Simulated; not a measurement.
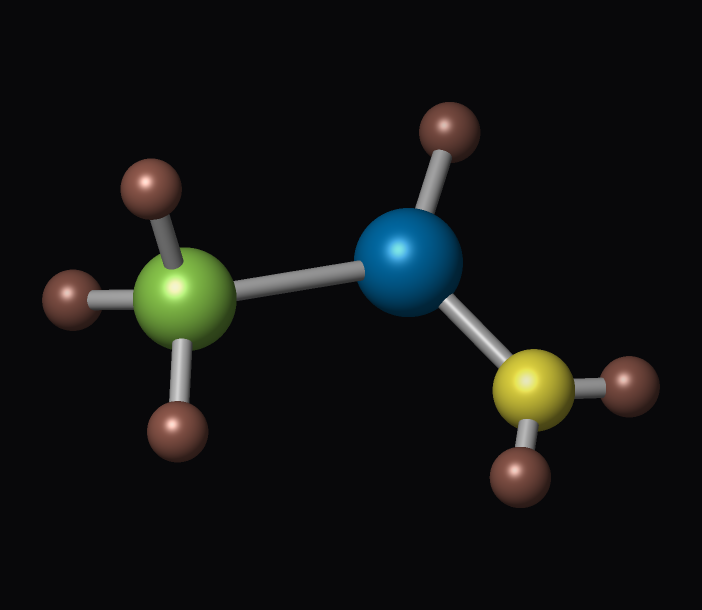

Ball-and-stick drawing of a structure. Every bond is drawn as one stick, whatever its order. Colours: nitrogen yellow, aluminium blue, silicon green, hydrogen brown.

Computed geometry: PBE0-D4/def2-TZVP optimisation. No frequency run is at hand to confirm it as a minimum.

What does the picture show?

It has 9 atoms: 1 aluminium, 6 hydrogen, 1 nitrogen and 1 silicon (AlH₆NSi). As SMILES it reads `[NH2][AlH][SiH3]`. Among its groups: Si–H bond. This geometry has Cs symmetry. Coordination: 1 N trigonal planar; 1 Al trigonal planar; 1 Si tetrahedral.

Time and hardware: the PBE0-D4/def2-TZVP relaxation behind this (9 atoms in its input) took 44 s on 2 threads of Arm Neoverse V1. The host was shared, and the program was a development build.
